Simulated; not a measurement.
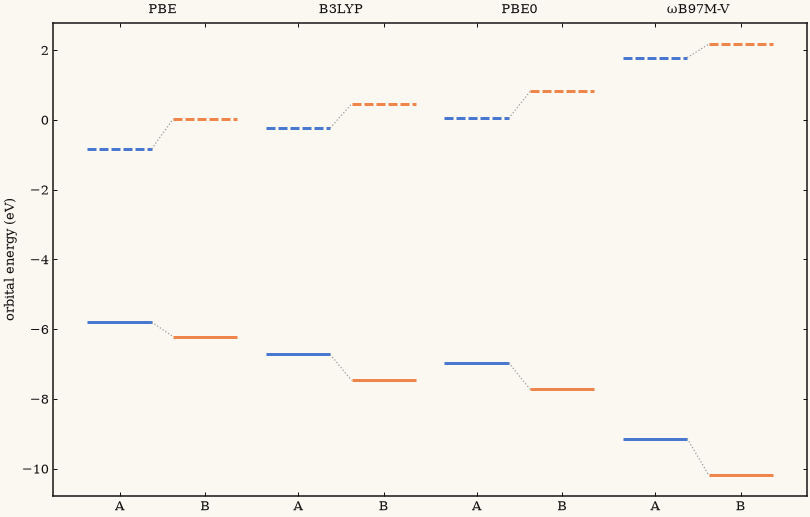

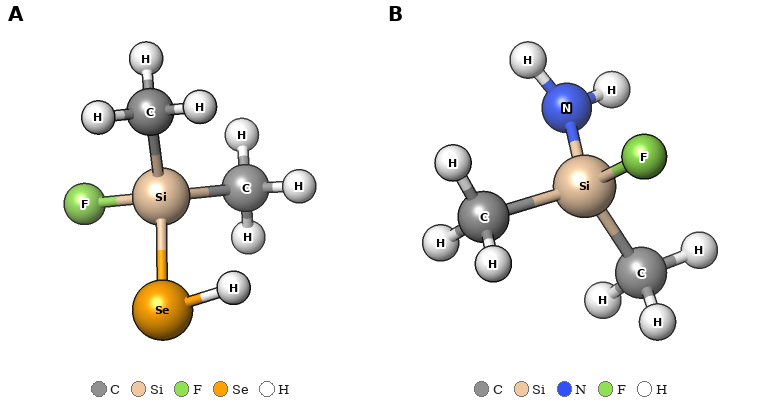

One change: A, C₂H₇FSeSi (SMILES C[Si](C)(F)[SeH]), becomes B, C₂H₈FNSi (SMILES C[Si](C)(N)F). SeH on Si is replaced by NH₂. HOMO (solid) and LUMO (dashed) computed in def2-TZVPP at PBE0-D4/def2-TZVP geometries, both minima by their frequencies, gas phase. Empty levels above zero depend strongly on the basis.

### What does the change do to HOMO and LUMO?

PBE: the HOMO falls by 0.42 eV, the LUMO rises by 0.86 eV, and the separation goes from 4.96 to 6.24 eV. B3LYP: the HOMO falls by 0.75 eV, the LUMO rises by 0.69 eV, and the separation goes from 6.49 to 7.93 eV. PBE0: the HOMO falls by 0.76 eV, the LUMO rises by 0.77 eV, and the separation goes from 7.00 to 8.54 eV. ωB97M-V: the HOMO falls by 1.04 eV, the LUMO rises by 0.39 eV, and the separation goes from 10.92 to 12.35 eV.

### Do the functionals agree on the effect?

They agree on the direction for both levels; the HOMO shift lies between −1.04 and −0.42 eV and the LUMO shift between 0.39 and 0.86 eV, while the separations themselves differ by up to 6.1 eV between functionals.
